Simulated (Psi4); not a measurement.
## Single-point calculation of CBF$_{5}$

- system: CBF$_{5}$, SMILES FB(F)C(F)(F)F
- method: r2SCAN/def2-TZVPP, RKS, dispersion D4 (Psi4 1.11)

The run did not end well. The geometry was optimised with PBE0/def2-TZVP.

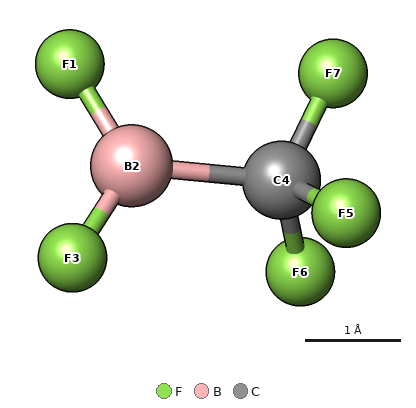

Figure 1. The input geometry (ball-and-stick view, seen at a tilt; atoms are numbered from 1 in the order of the input).

Outcome:

- outcome: stopped at the time limit
- hardware: 2 threads of Intel Xeon @ 2.50GHz (Skylake/Cascade Lake), 189 GiB of memory available, shared host
- wall time: 2 min (CPU time 3.9 min)
- peak memory: 2.5 GiB

Diagnosis:

The run was cut off by its time limit, so the output is incomplete.

Input file (job.py):
```python
import psi4

psi4.set_memory(3300000000)
psi4.set_num_threads(2)
psi4.set_output_file('cbf5.out', False)

m = psi4.geometry("""
0 1
F      2.29048034    -2.52462497     1.47612933
B      0.12332353    -1.64663176     0.69396035
F     -1.90907314    -3.03628910     0.85372913
C     -0.08808391     1.17358417    -0.45696223
F     -1.29340793     1.16265211    -2.68612852
F     -1.41289720     2.66243325     1.11748010
F      2.16412192     2.25482310    -0.81071518
units bohr
symmetry c1
""")

psi4.set_options({
    'basis': 'def2-TZVPP',
    'scf_type': 'df',
    'dft_radial_points': 99,
    'dft_spherical_points': 590,
})

e, wfn = psi4.energy('r2scan-d4', return_wfn=True)
print(f'total energy {e:.8f} hartree = {e * 27.211386:.5f} eV')
```

Run as:
```bash
python job.py
```

Output:
```
Psi4 1.11 release

   => Loading Basis Set <=

    Name: DEF2-TZVPP
    Role: ORBITAL
    Keyword: BASIS

   => R2SCAN-D4(BJ,EEQ)ATM: Empirical Dispersion <=

        a1 =       0.515592
        a2 =       5.773429
       alp =      16.000000
        s6 =       1.000000
        s8 =       0.601875
        s9 =       1.000000
        ga =       3.000000
        gc =       2.000000
        wf =       6.000000

         ---------------------------------------------------------
                                   SCF
                              RKS Reference
                        2 Threads,   3147 MiB Core
         ---------------------------------------------------------

  ==> Geometry <==

    Molecular point group: c1
    Full point group: C1

    Geometry (in Bohr), charge = 0, multiplicity = 1:

       Center              X                  Y                   Z               Mass
    ------------   -----------------  -----------------  -----------------  -----------------
         F            2.313817264957    -2.573902408433     1.465824733234    18.998403162730
         B            0.146660454957    -1.695909198433     0.683655753234    11.009305360000
         F           -1.885736215043    -3.085566538433     0.843424533234    18.998403162730
         C           -0.064746985043     1.124306731567    -0.467266826766    12.000000000000
         F           -1.270071005043     1.113374671567    -2.696433116766    18.998403162730
         F           -1.389560275043     2.613155811567     1.107175503234    18.998403162730
         F            2.187458844957     2.205545661567    -0.821019776766    18.998403162730

  Running in c1 symmetry.

  Rotational constants: A =      0.12268  B =      0.07239  C =      0.05993 [cm^-1]
  Rotational constants: A =   3677.93317  B =   2170.16451  C =   1796.68004 [MHz]
  Nuclear repulsion =  321.268870149253871

  Charge       = 0
  Multiplicity = 1
  Electrons    = 56
  Nalpha       = 28
  Nbeta        = 28

  ==> Algorithm <==

  SCF Algorithm Type is DF.
  DIIS enabled.
  MOM disabled.
  Fractional occupation disabled.
  Guess Type is SAD.
  Energy threshold   = 1.00e-06
  Density threshold  = 1.00e-06
  Integral threshold = 1.00e-12

  ==> Primary Basis <==

  Basis Set: DEF2-TZVPP
    Blend: DEF2-TZVPP
    Number of shells: 77
    Number of basis functions: 217
    Number of Cartesian functions: 252
    Spherical Harmonics?: true
    Max angular momentum: 3

  ==> DFT Potential <==

   => LibXC <=

    Version 7.1.2

   => Composite Functional: R2SCAN-D4BJEEQATM <=

    r2SCAN Meta-GGA XC Functional  (0.1021/acs.jpclett.0c02405)

    Deriv               =              1
    GGA                 =           TRUE
    Meta                =           TRUE

    Exchange Hybrid     =          FALSE
    MP2 Hybrid          =          FALSE

   => Exchange Functionals <=

    1.0000   XC_MGGA_X_R2SCAN

   => Correlation Functionals <=

    1.0000   XC_MGGA_C_R2SCAN

   => LibXC Density Thresholds  <==

    XC_MGGA_C_R2SCAN:  1.00E-15
    XC_MGGA_X_R2SCAN:  1.00E-11

   => Molecular Quadrature <=

    Radial Scheme          =       TREUTLER
    Pruning Scheme         =           NONE
    Nuclear Scheme         =       TREUTLER

    Blocking Scheme        =         OCTREE
    BS radius alpha        =              1
    Pruning alpha          =              1
    Radial Points          =             99
    Spherical Points       =            590
    Total Points           =         392547
    Total Blocks           =           2833
    Max Points             =            256
    Max Functions          =            202
    Weights Tolerance      =       1.00E-15

   => Loading Basis Set <=

    Name: (DEF2-TZVPP AUX)
    Role: JKFIT
    Keyword: DF_BASIS_SCF

  ==> Integral Setup <==

  DFHelper Memory: AOs need 0.185 GiB; user supplied 0.185 GiB.
  SCF_SUBTYPE=INCORE selected. In-core MEM_DF algorithm will be used.
  Using in-core AOs.

  ==> MemDFJK: Density-Fitted J/K Matrices <==

    J tasked:                   Yes
    K tasked:                    No
    wK tasked:                   No
    Memory [MiB]:               189
    Algorithm:                 Core
    Schwarz Cutoff:           1E-12
    Mask sparsity (%):       7.8957
    Fitting Condition:        1E-10

   => Auxiliary Basis Set <=

  Basis Set: (DEF2-TZVPP AUX)
    Blend: DEF2-UNIVERSAL-JKFIT
    Number of shells: 175
    Number of basis functions: 535
    Number of Cartesian functions: 643
    Spherical Harmonics?: true
    Max angular momentum: 4

  Cached 50.0% of DFT collocation blocks in 2.019 [GiB].

  Minimum eigenvalue in the overlap matrix is 6.0050441073E-04.
  Reciprocal condition number of the overlap matrix is 8.7981556084E-05.
    Using symmetric orthogonalization.

  ==> Pre-Iterations <==

  SCF Guess: Superposition of Atomic Densities via on-the-fly atomic UHF (no occupation information).

   -------------------------
    Irrep   Nso     Nmo
   -------------------------
     A        217     217
   -------------------------
    Total     217     217
   -------------------------

  ==> Iterations <==

                           Total Energy        Delta E     RMS |[F,P]|

   @DF-RKS iter SAD:  -561.84377912889261   -5.61844e+02   0.00000e+00
   @DF-RKS iter   1:  -562.19877989450652   -3.55001e-01   2.94503e-03 DIIS/ADIIS
   @DF-RKS iter   2:  -562.13033435426576    6.84455e-02   3.82809e-03 DIIS/ADIIS
   @DF-RKS iter   3:  -562.30447811445481   -1.74144e-01   6.43978e-04 DIIS/ADIIS
   @DF-RKS iter   4:  -562.31167261779922   -7.19450e-03   6.44686e-05 DIIS
   @DF-RKS iter   5:  -562.31172975059019   -5.71328e-05   2.38245e-05 DIIS
```
